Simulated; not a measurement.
# Single-point calculation, with input and output: ZnAs$_{2}$C

- system: ZnAs$_{2}$C (P3m1, 4 atoms in the cell)
- method: DFT, PBE, plane waves, PAW, no spin polarisation

The structure was built on a prototype by a generator; it need not be a known phase. The geometry comes from this level: r2SCAN. Figures and captions count atoms from 1; the log counts them from 0 in places.

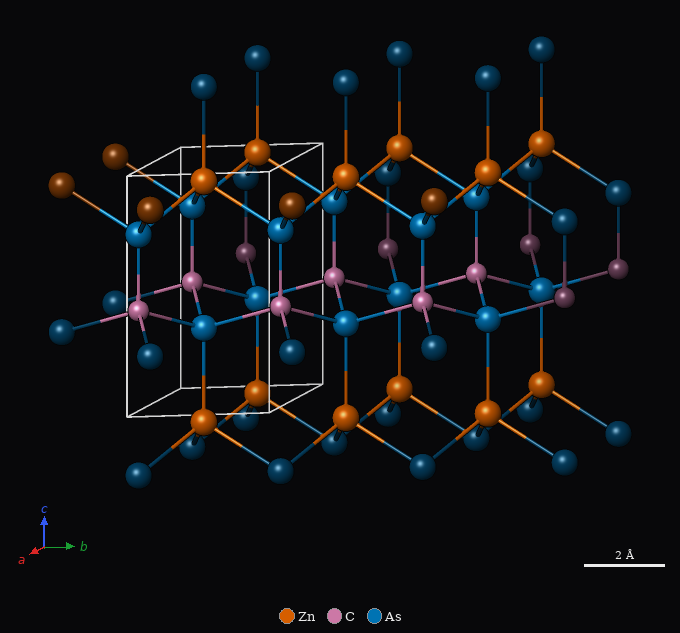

**Figure 1.** The structure as given in the input (ball-and-stick view of the cell of the calculation, repeated 2 × 3 × 1, seen slightly off an axis; neighbours outside the cell are drawn fainter). An atom can appear more than once, as a periodic image.

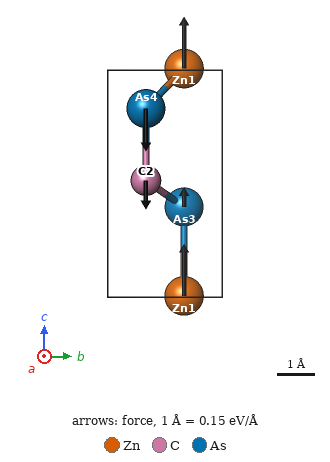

**Figure 2.** Forces on the atoms as black arrows (ball-and-stick view of the cell of the calculation, along the a axis; atoms are numbered from 1 in the order of the input). The largest act on Zn1 (0.21 eV/Å); As4 (0.18 eV/Å); C2 (0.12 eV/Å); As3 (0.08 eV/Å). The geometry is not a stationary point of this energy.

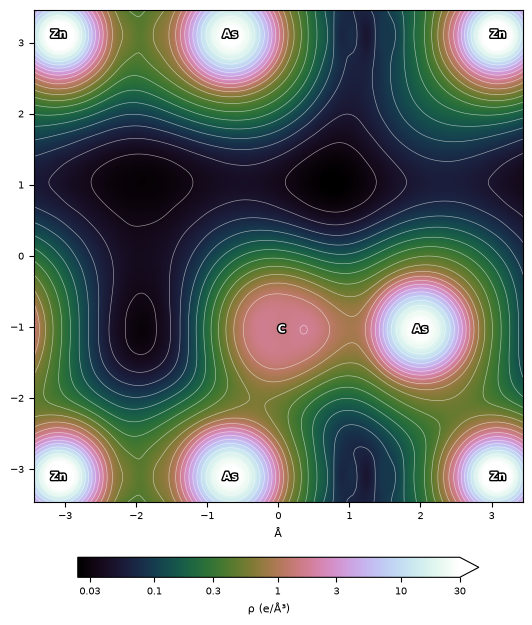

**Figure 3.** Valence charge density (pseudo) on the (110) plane of the conventional cell. Atoms in the plane: Zn, C and As. As–C (1.96 Å): the density is about 0.91 e/Å³ at the midpoint. Zn–As (2.34 Å): the density is about 0.53 e/Å³ at the midpoint. As–C (2.19 Å): ρ is about 0.61 e/Å³ halfway. Zn–As (2.42 Å): ρ at the midpoint is about 0.47 e/Å³. Away from the nuclei the density in this plane falls to 0.02 e/Å³ at its lowest. Core electrons are frozen (PAW), so the fields are smoothed inside the atomic spheres.

The input that produced these results follows, with the program's output.

Input
```yaml
crystal:
  lattice:
    - [3.5922618382, 0.0, 0.0]
    - [-1.7961309191, 3.1109900089, 0.0]
    - [0.0, 0.0, 6.1809852924]
  atoms:
    - { symbol: Zn, position: [0.3333333333, 0.6666666667, 0.0066982408] }
    - { symbol: C, position: [0.6666666667, 0.3333333333, 0.5142215092] }
    - { symbol: As, position: [0.3333333333, 0.6666666667, 0.3980888488] }
    - { symbol: As, position: [0.6666666667, 0.3333333333, 0.8309914013] }
kpoints:
  mp_grid: { grid: [6, 6, 4] }
hamiltonian:
  xc: pbe
scf:
  occupations: { method: fermi_dirac, width: 0.02 }
  n_extra_bands: 5
output:
  forces: true
  stress: true
  eigenvalues: true
  write_density: true
  write_potential: true
  elf: true
  volumetric_format: npy
```

Run as:
```bash
dft run input.yaml --threads 4 --pin off --max-ram 3686MiB --backend cpu --events-out ev --progress --plain --runs-dir out
```

Log
```
scf.n_extra_bands = 5 over 23 filled bands (N_el = 46.0): the run solves 28 bands
Engine: dft, aarch64-unknown-linux-gnu
Pseudopotentials: kind: paw
Pseudopotential: Zn, paw, valence charge 12, recommended cutoff 420 eV (normal), Zn.paw
Pseudopotential: C, paw, valence charge 4, recommended cutoff 420 eV (normal), C.paw
Pseudopotential: As, paw, valence charge 15, recommended cutoff 420 eV (normal), As.paw
Functional definition: PBE
  parameter kappa = 0.804
  parameter beta = 0.06672455060314922
  exchange = pbe_x(kappa = kappa, mu = beta*pi^2/3)
  correlation = pbe_c(beta = beta)
Crystal: 4 atoms, lattice volume = 69.076 Å³
Basis set: ecut = 420 eV, 1305 PW (Γ), exchange–correlation on 50×50×90 points (8 copies of the dense FFT grid, shifted against one another)
Bands: 28, of which v1, the nominal top of the filled ones, is band 23 counted from 1 (22 counted from 0)
Symmetry: 6 space group operations
Space group: P3m1 (ITA 156), of the structure as read, at distance tolerance 4.1e-5 Å
k-points: 24 of 144 (time reversal used)
Non-local potential: Zn, projectors of the file, l = 0: 2, l = 1: 2, l = 2: 3, l = 3: 1
Non-local potential: C, projectors of the file, l = 0: 2, l = 1: 2, l = 2: 1
Non-local potential: As, projectors of the file, l = 0: 2, l = 1: 2, l = 2: 3, l = 3: 1
PAW form: soft (Blöchl's): semilocal exchange-correlation on the pseudo side does not see the compensation charge
PAW one-centre angular grid: Zn, 590 points (default); XC on 64 Gauss nodes
PAW one-centre angular grid: C, 110 points (default); XC on 64 Gauss nodes
PAW one-centre angular grid: As, 590 points (default); XC on 64 Gauss nodes
Initial density: superposition of atomic densities (neutral atoms: chi_scale 0, normalization atom), corrected by the library's trained network
Initial wavefunctions: pseudopotential atomic-orbital guess
Functional: x = pbe(κ = 0.804, μ = 0.2195149727645171), c = pbe(β = 0.06672455060314922)
SCF iter   1: F=—  HF=-13279.401397 eV  |F-HF|=—  |Δ(HF+E_count)|=         —  Δρ=4.48e-3  dr2=3.73e-2  ethr=1.77e-3  ⟨swp⟩=6.0  Hψ=3010  notcnv=0
preconditioner: auto → LDOS  [metal: Δε(μ)=0.044 eV  Ē_g=10.039 eV  σ=0.020 eV  W_gap=0.45  n_scr=22 (ndim 8)  ℏωp=22.8 eV  f_vac=0.017  D(μ)=1.71/eV (n_scr^D=10)  β→1.0]
SCF iter   2: F=—  HF=-13279.399041 eV  |F-HF|=—  |Δ(HF+E_count)|=   2.36e-3  Δρ=3.10e-3  dr2=2.28e-2  ethr=8.11e-5  ⟨swp⟩=3.1  Hψ=1293  notcnv=0  defer=16
SCF iter   3: F=—  HF=-13279.394714 eV  |F-HF|=—  |Δ(HF+E_count)|=   4.33e-3  Δρ=1.09e-3  dr2=2.49e-3  ethr=4.95e-5  ⟨swp⟩=3.1  Hψ=1062  notcnv=0  defer=16
SCF iter   4: F=—  HF=-13279.394434 eV  |F-HF|=—  |Δ(HF+E_count)|=   2.80e-4  Δρ=7.92e-4  dr2=3.46e-4  ethr=5.41e-6  ⟨swp⟩=2.0  Hψ=1012  notcnv=0  defer=16
SCF iter   5: F=—  HF=-13279.394300 eV  |F-HF|=—  |Δ(HF+E_count)|=   1.34e-4  Δρ=2.32e-4  dr2=4.47e-5  ethr=7.52e-7  ⟨swp⟩=2.0  Hψ=914  notcnv=0  defer=16
SCF iter   6: F=—  HF=-13279.394316 eV  |F-HF|=—  |Δ(HF+E_count)|=   1.56e-5  Δρ=5.02e-5  dr2=2.78e-6  ethr=9.71e-8  ⟨swp⟩=2.0  Hψ=900  notcnv=0  defer=16
SCF iter   7: F=—  HF=-13279.394317 eV  |F-HF|=—  |Δ(HF+E_count)|=   1.10e-6  Δρ=1.45e-5  dr2=1.16e-7  ethr=6.05e-9  ⟨swp⟩=2.0  Hψ=1005  notcnv=0  defer=16
SCF iter   8: F=-13279.394317 eV  HF=-13279.394317 eV  |F-HF|=1.05e-8  |Δ(HF+E_count)|=   1.81e-7  Δρ=4.18e-6  dr2=1.07e-8  ethr=2.17e-10  ⟨swp⟩=11.0  Hψ=4503  notcnv=0
SCF 1 converged in 8 iterations: F = -13279.394317 eV  dr2 = 1.07e-8
  greatest PAW one-centre occupation: 0.999 electrons in one spin orbital (limit 2), on the As atom at site 2 (counted from 0), in its partial waves of l = 2
SCF converged after 8 iterations
Free energy (F): -13279.394317 eV
Harris-Foulkes:  -13279.394317 eV  (|F-HF|=1.05e-8)
Internal energy: -13279.391973 eV  (E = F + TS)
E sigma→0 (E₀):  -13279.393145 eV
Entropy (-TS):   -0.002345 eV (-0.586 meV/atom)
Fermi energy:    9.830740 eV
--- Per-component energies (eV) ---
  E_band       = -449.005436
  E_kinetic    = 420.497464
  E_local      = -5395.019997  (includes V_loc(G=0)·N_el)
  E_nonlocal   = -703.345534
  E_hartree    = 2715.040268
  E_xc         = -343.263872
  E_vxc        = -269.485710  (∫ρ·V_xc dr)
  E_paw        = -5592.753269  (= ΣΔE_a)
  E_vpaw       = 68.269260  (= ΣTr[D̂ρ^β])
  E_aug_tail   = -0.000326  (compensation charges beyond the density's cutoff)
  E_ewald      = -4380.546706
  E_smearing   = -0.002345  (= −TS)
  E_closure    = 0.000000  (closes the sum)
  Σ components = -13279.394317   (vs F -13279.394317, Δ=0.00e0)
--- Forces (eV/Å), atoms counted from 1 ---
  atom   1  Zn    -0.00000000     0.00000000     0.21271718
  atom   2  C     -0.00000000     0.00000000    -0.11883864
  atom   3  As     0.00000000    -0.00000000     0.08175166
  atom   4  As    -0.00000000     0.00000000    -0.17559995
  max |Σ_I F_I| component: 3.02e-5 eV/Å
--- Stress (GPa, compression-positive) ---
        1.708494      -0.000000       0.000000
       -0.000000       1.708494       0.000000
        0.000000       0.000000       3.407089
  P = ⅓ Tr σ = 2.2747 GPa (22.747 kbar)
--- Band table (eV; the first three rows and the last of 24) ---
  k-point 0: bands = ["-26.9102", "-26.9102", "-26.8268", "-26.8268", "-26.8087", "-25.7990", "-25.7694", "-25.7694", "-25.7236", "-25.7236", "-5.5393", "-2.2830", "1.0351", "2.1643", "2.1643", "2.2545", "2.4404", "2.4404", "6.7329", "6.7329", "7.8955", "8.5221", "11.2357", "11.2357", "12.1830", "12.1927", "12.1927", "14.6659"]
  k-point 1: bands = ["-26.9102", "-26.9102", "-26.8268", "-26.8268", "-26.8087", "-25.7990", "-25.7694", "-25.7694", "-25.7236", "-25.7236", "-5.4720", "-2.6045", "1.3860", "2.1633", "2.1633", "2.4390", "2.4390", "2.6632", "6.6721", "6.7648", "6.7648", "8.6218", "10.9672", "10.9672", "12.4783", "12.4783", "12.7713", "15.0047"]
  k-point 2: bands = ["-26.9102", "-26.9102", "-26.8268", "-26.8268", "-26.8087", "-25.7990", "-25.7694", "-25.7694", "-25.7236", "-25.7236", "-5.3966", "-2.8856", "1.5644", "2.1623", "2.1623", "2.4377", "2.4377", "3.6119", "5.2740", "6.7979", "6.7979", "8.6378", "10.7687", "10.7687", "12.7000", "12.7000", "13.0241", "15.8190"]
  k-point 23: bands = ["-26.9083", "-26.9064", "-26.8284", "-26.8282", "-26.8052", "-25.7961", "-25.7707", "-25.7704", "-25.7209", "-25.7206", "-3.0831", "-1.7633", "-0.0416", "2.0641", "2.2705", "2.4129", "2.4152", "2.8185", "3.7846", "4.0045", "6.1101", "6.3234", "8.1065", "11.4323", "12.0652", "13.2142", "14.1506", "14.8243"]
```

File rho_z.tsv
```
# z_ang	rho[e/angstrom^3]
# format = dft-planar-average/11
# lattice	3.592261838	0.000000000	0.000000000
# lattice	-1.796130919	3.110990009	0.000000000
# lattice	0.000000000	0.000000000	6.180985292
# sites	4
# site	30	0.000000000	2.073993339	0.041401728
# site	6	1.796130919	1.036996670	3.178395585
# site	33	0.000000000	2.073993339	2.460581320
# site	33	1.796130919	1.036996670	5.136345630
0.000000	1.500343e0
0.137355	1.379898e0
0.274710	9.446537e-1
0.412066	5.361703e-1
0.549421	3.037893e-1
0.686776	1.962246e-1
0.824131	1.448113e-1
0.961487	1.200940e-1
1.098842	1.121495e-1
1.236197	1.154190e-1
1.373552	1.279015e-1
1.510908	1.494273e-1
1.648263	1.838853e-1
1.785618	2.489642e-1
1.922973	3.883438e-1
2.060328	6.597267e-1
2.197684	1.066178e0
2.335039	1.472349e0
2.472394	1.656017e0
2.609749	1.514671e0
2.747105	1.174755e0
2.884460	8.440005e-1
3.021815	6.236945e-1
3.159170	4.982638e-1
3.296525	4.212230e-1
3.433881	3.606272e-1
3.571236	3.029291e-1
3.708591	2.499172e-1
3.845946	2.083922e-1
3.983302	1.828107e-1
4.120657	1.740210e-1
4.258012	1.821641e-1
4.395367	2.159658e-1
4.532723	3.061931e-1
4.670078	5.076975e-1
4.807433	8.575940e-1
4.944788	1.285718e0
5.082143	1.587334e0
5.219499	1.577071e0
5.356854	1.284391e0
5.494209	9.225494e-1
5.631564	6.818923e-1
5.768920	6.430472e-1
5.906275	8.377595e-1
6.043630	1.216162e0
```

File v_z.tsv
```
# z_ang	v_es[eV]	v_tot[eV]
# format = dft-planar-average/11
# xc	pbe
# density_cutoff_ev	1680
# datasets	Zn=:simpson_from_first_knot:soft	C=:simpson_from_first_knot:soft	As=:simpson_from_first_knot:soft
# lattice	3.592261838	0.000000000	0.000000000
# lattice	-1.796130919	3.110990009	0.000000000
# lattice	0.000000000	0.000000000	6.180985292
# sites	4
# site	30	0.000000000	2.073993339	0.041401728
# site	6	1.796130919	1.036996670	3.178395585
# site	33	0.000000000	2.073993339	2.460581320
# site	33	1.796130919	1.036996670	5.136345630
0.000000	1.882685e0	-1.017993e1
0.137355	2.521228e0	-9.057459e0
0.274710	3.489827e0	-7.404473e0
0.412066	4.805407e0	-5.226886e0
0.549421	6.359526e0	-2.707703e0
0.686776	8.029210e0	-1.376659e-1
0.824131	9.643546e0	2.098580e0
0.961487	1.086292e1	3.555878e0
1.098842	1.141291e1	4.132033e0
1.236197	1.146547e1	4.155771e0
1.373552	1.115770e1	3.723345e0
1.510908	1.030433e1	2.588176e0
1.648263	8.958524e0	7.973178e-1
1.785618	7.611682e0	-1.098067e0
1.922973	6.755774e0	-2.609847e0
2.060328	6.483895e0	-3.611194e0
2.197684	6.552922e0	-4.246168e0
2.335039	6.571977e0	-4.843382e0
2.472394	6.176405e0	-5.746176e0
2.609749	5.013211e0	-7.277598e0
2.747105	3.123958e0	-9.330265e0
2.884460	1.174823e0	-1.121927e1
3.021815	-4.796881e-2	-1.217789e1
3.159170	1.004721e-1	-1.160852e1
3.296525	1.740830e0	-9.396849e0
3.433881	4.242985e0	-6.199371e0
3.571236	6.774219e0	-2.939590e0
3.708591	8.903914e0	-1.199654e-1
3.845946	1.027868e1	1.827023e0
3.983302	1.079121e1	2.668162e0
4.120657	1.059741e1	2.505783e0
4.258012	9.699111e0	1.456322e0
4.395367	8.468842e0	-7.702993e-2
4.532723	7.511155e0	-1.564253e0
4.670078	7.153551e0	-2.624779e0
4.807433	7.289966e0	-3.197708e0
4.944788	7.576097e0	-3.496934e0
5.082143	7.651541e0	-3.853851e0
5.219499	7.267860e0	-4.538774e0
5.356854	6.124343e0	-5.846777e0
5.494209	4.367511e0	-7.681850e0
5.631564	2.644250e0	-9.524836e0
5.768920	1.502892e0	-1.082868e1
5.906275	1.144731e0	-1.128434e1
6.043630	1.393835e0	-1.095624e1
```

Results in brief

- outcome: converged
- space group (tolerance 0.01 Å): P3m1 (156)
- electrons treated: 46
- free energy: −13279.3943 eV
- Fermi energy: 9.831 eV
- band gap: none (metallic)
- pressure: 2.27 GPa
- largest force (length of the vector): 0.213 eV/Å
- hardware: 4 threads of Arm Neoverse N1, 112 GiB of memory available, shared host
- wall time: 3.1 s (CPU time 11 s)
- peak memory: 0.37 GiB
